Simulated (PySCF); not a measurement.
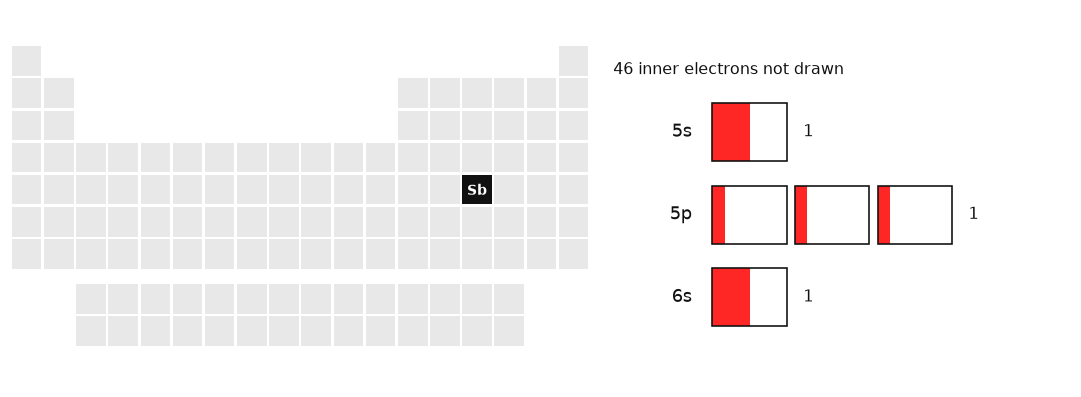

Fig. 1: Left, the place of antimony in the periodic table; right, the outer shells of the nominal configuration: a box for each of the 2l + 1 orbitals, shaded by the share of the shell that is filled, with the electron count at the right.

## Run report: Sb²⁺, atomic calculation

Sb²⁺, configuration 1s2 2s2 2p6 3s2 3p6 3d10 4s2 4p6 4d10 5s1 5p1 6s1, multiplicity 4. Level asked for: unrestricted wB97M-V, aug-cc-pVTZ-PP with ECP28, scalar-relativistic core potential (PySCF).

## The input
```python
from pyscf import gto, scf, dft, mp, cc
mol = gto.M(atom="Sb 0 0 0", charge=2, spin=3, symmetry="D2h",
            basis="aug-cc-pVTZ-PP",
            ecp="aug-cc-pVTZ-PP")
mf = dft.UKS(mol, xc="WB97M_V")
mf.irrep_nelec = {'Ag': (5, 3), 'B1g': (1, 1), 'B2g': (1, 1), 'B3g': (1, 1), 'B1u': (1, 1), 'B2u': (2, 1), 'B3u': (1, 1)}
mf.kernel()
```

The script is an equivalent of what the driver set up; the driver started from orbitals of its own, so the log can be shorter than this script's would be, and it computed the properties (radii, ⟨L²⟩, response) afterwards. It held the occupations shell by shell, which the script's counts by irreducible representation don't always enforce.

## The program's output (extracts)
```
damping factor = 0
level_shift factor = 0
DIIS = <class 'pyscf.scf.diis.CDIIS'>
diis_start_cycle = 1
diis_space = 10
diis_damp = 0
SCF conv_tol = 1e-09
SCF conv_tol_grad = None
number electrons alpha = 12  beta = 9
XC functionals = WB97M_V
    N. Mardirossian and M. Head-Gordon.,  J. Chem. Phys. 144, 214110 (2016)
NLC functional = WB97M_V
cycle= 1 E= -238.539187034647  delta_E= -0.0046  |g|= 0.0169  |ddm|= 0.74
cycle= 2 E= -238.539446892131  delta_E= -0.00026  |g|= 0.00538  |ddm|= 0.194
cycle= 3 E= -238.539537940934  delta_E= -9.1e-05  |g|= 0.00324  |ddm|= 0.0504
cycle= 4 E= -238.539638950243  delta_E= -0.000101  |g|= 0.00311  |ddm|= 0.0461
cycle= 5 E= -238.539504409199  delta_E= 0.000135  |g|= 0.00288  |ddm|= 0.0594
cycle= 6 E= -238.538620703566  delta_E= 0.000884  |g|= 0.00369  |ddm|= 0.581
cycle= 7 E= -238.538618566813  delta_E= 2.14e-06  |g|= 0.00369  |ddm|= 0.00232
cycle= 8 E= -238.538491446694  delta_E= 0.000127  |g|= 0.00419  |ddm|= 0.135
cycle= 9 E= -238.538521925179  delta_E= -3.05e-05  |g|= 0.0041  |ddm|= 0.0352
cycle= 10 E= -238.538486353937  delta_E= 3.56e-05  |g|= 0.00418  |ddm|= 0.0417
[... 85 cycles left out ...]
cycle= 46 E= -238.538316159736  delta_E= 0.000193  |g|= 0.00499  |ddm|= 0.23
cycle= 47 E= -238.538410624086  delta_E= -9.45e-05  |g|= 0.004  |ddm|= 0.137
cycle= 48 E= -238.538419317556  delta_E= -8.69e-06  |g|= 0.00424  |ddm|= 0.0325
cycle= 49 E= -238.538563341812  delta_E= -0.000144  |g|= 0.00462  |ddm|= 0.19
cycle= 50 E= -238.53867257397  delta_E= -0.000109  |g|= 0.0042  |ddm|= 0.12
cycle= 51 E= -238.538762240776  delta_E= -8.97e-05  |g|= 0.00403  |ddm|= 0.0945
cycle= 52 E= -238.538774054038  delta_E= -1.18e-05  |g|= 0.00367  |ddm|= 0.0133
cycle= 53 E= -238.538804742735  delta_E= -3.07e-05  |g|= 0.00434  |ddm|= 0.0538
cycle= 54 E= -238.538800483496  delta_E= 4.26e-06  |g|= 0.00305  |ddm|= 0.0612
cycle= 55 E= -238.538525824526  delta_E= 0.000275  |g|= 0.005
```

## Outcome

| quantity | value |
| --- | --- |
| outcome | not converged |
| total energy (valence electrons, under a core potential) | −238.538662 hartree |
| ⟨S²⟩ | 3.751 |
| ⟨L²⟩ | 2.21 |
| SCF iterations | 170 |
| hardware | 1 CPU thread, shared host |
| CPU time | 46 s (integrals apart) |

## Diagnosis

The run did not meet its convergence test in 170 iterations, so its last values are not results. This is not the ground configuration of the species.
